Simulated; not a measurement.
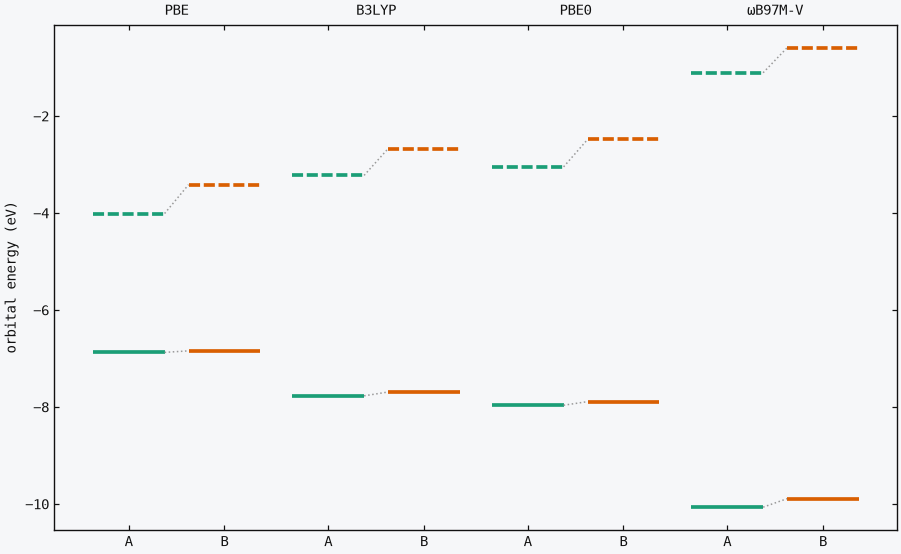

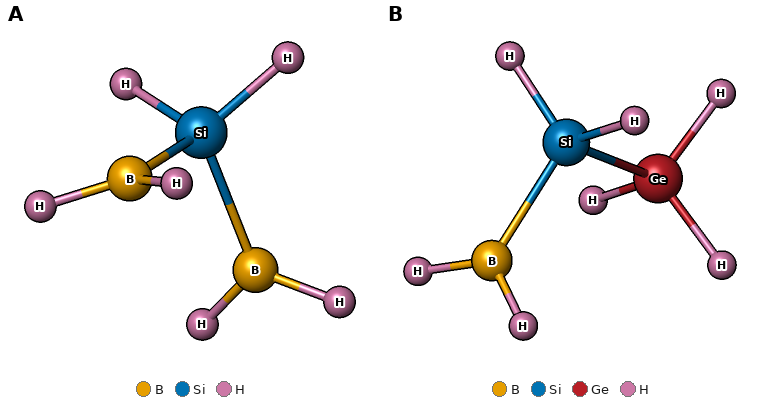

One change: A, B₂SiH₆ (SMILES B[SiH2]B), becomes B, BGeSiH₇ (SMILES B[SiH2][GeH3]). BH₂ on Si is replaced by GeH₃. HOMO (solid) and LUMO (dashed) computed in def2-TZVPP at PBE0-D4/def2-TZVP geometries, both minima by their frequencies, gas phase.

Question: What does the change do to HOMO and LUMO?

Answer: PBE: the HOMO rises by 0.03 eV, the LUMO rises by 0.59 eV, and the separation goes from 2.86 to 3.43 eV. B3LYP: the HOMO rises by 0.08 eV, the LUMO rises by 0.55 eV, and the separation goes from 4.55 to 5.02 eV. PBE0: the HOMO rises by 0.07 eV, the LUMO rises by 0.56 eV, and the separation goes from 4.92 to 5.41 eV. ωB97M-V: the HOMO rises by 0.18 eV, the LUMO rises by 0.51 eV, and the separation goes from 8.96 to 9.30 eV.

Question: Do the functionals agree on the effect?

Answer: They agree on the direction for both levels; the HOMO shift lies between 0.03 and 0.18 eV and the LUMO shift between 0.51 and 0.59 eV, while the separations themselves differ by up to 6.1 eV between functionals.
